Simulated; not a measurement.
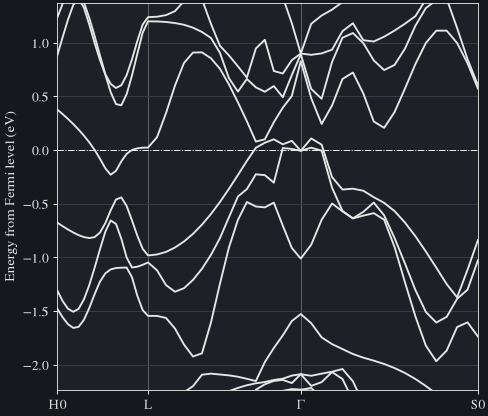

The picture comes from a calculation with the program.

Band structure. Energies are counted from the Fermi level.

This input was run:

```
crystal:
  lattice:
    - [2.119605, 3.671258, 0.0]
    - [-2.119605, 3.671258, 0.0]
    - [0.0, -2.447505, 13.344144]
  atoms:
    - { symbol: Bi, position: [0.142, 0.142, 0.426] }
    - { symbol: Bi, position: [0.858, 0.858, 0.574] }
    - { symbol: Bi, position: [0.287, 0.287, 0.861] }
    - { symbol: Bi, position: [0.713, 0.713, 0.139] }
    - { symbol: Se, position: [0.0, 0.0, 0.0] }
    - { symbol: Se, position: [0.426, 0.426, 0.278] }
    - { symbol: Se, position: [0.574, 0.574, 0.722] }
  symmetry: { tolerance: 0.0003 }
kpoints:
  mp_grid: { grid: [9, 9, 3], shift: [0, 0, 0] }
  band_path:
    path:
      - [0.32772653, -0.34454694, 0.17227347]
      - [0.5, 0.0, 0.0]
      - [0.0, 0.0, 0.0]
      - [0.33613673, -0.33613673, 0.0]
    npoints: 17
magnetization:
  spin_polarized: false
scf:
  occupations: { method: fermi_dirac, width: 0.0282 }
  lower_state_search: "off"
  max_iter: 200
hamiltonian:
  pseudopotentials: { kind: paw }
  xc:
    exchange: { pbe: { weight: 1.0, kappa: 0.717, mu: 0.1764 } }
    correlation: pbe
basis:
  ecutwfc: 420
  fft_grid_basis: typed
output:
  forces: true
  stress: true
  eigenvalues: true
  bader: true
  populations: true
  elf: true
  write_potential: true
  volumetric_format: npy
  dos:
    e_range: [-12, 8]
    de: 0.05
    projected: { site_lists: { Bi: [Bi], Se: [Se] } }
checkpoint:
  read: saved_state
```

**Metal, semiconductor or insulator?**

A metal: bands cross the Fermi level along this path.

**By band count a gap could open at this filling. What closes it?**

The last band that the electron count would fill rises to 0.11 eV above the Fermi level between Γ and S0, leaving holes there, and the next band dips to 0.23 eV below it between H0 and L, holding electrons: an overlap of 0.34 eV, small enough to call it a semimetal.

**On which lines of the path do bands cross the Fermi level?**

Bands cross the Fermi level on every line of the path.

The structure was built from a prototype or by substitution, so it need not be a known phase. The atoms aren't at rest in this cell (largest force 1.3 eV/Å), so the relaxed material can differ. Spin-orbit coupling is left out, which matters for Bi.

Time and hardware: the run behind this (7 atoms in its input) took 2.2 min of wall time on one thread (processor not recorded). The program was a development build.
